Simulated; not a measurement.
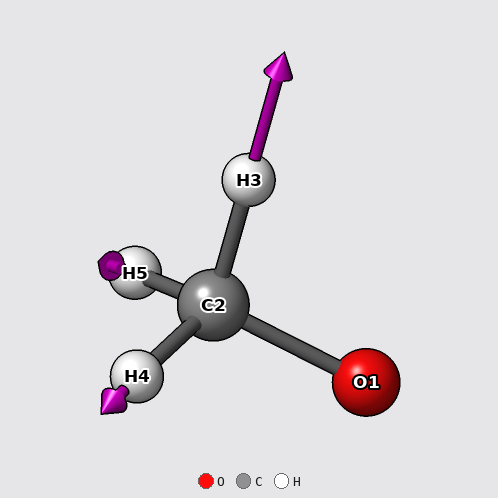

The arrows show one normal mode. The species is neutral and a spin doublet. Harmonic vibrations computed with UKS PBE0-D4/def2-TZVP at a stationary point of the same level.

> What kind of motion is it?

Mostly C–H stretching.

> Estimate its harmonic wavenumber.

2919 cm⁻¹; it is mode 7 of 9 counted from the lowest.

Time and hardware: the PBE0-D4/def2-TZVP vibrational analysis behind this (5 atoms in its input) took 6.5 s of wall time on 8 threads of AMD EPYC 7B13. The host was shared, so the time is rough. The program was a development build.
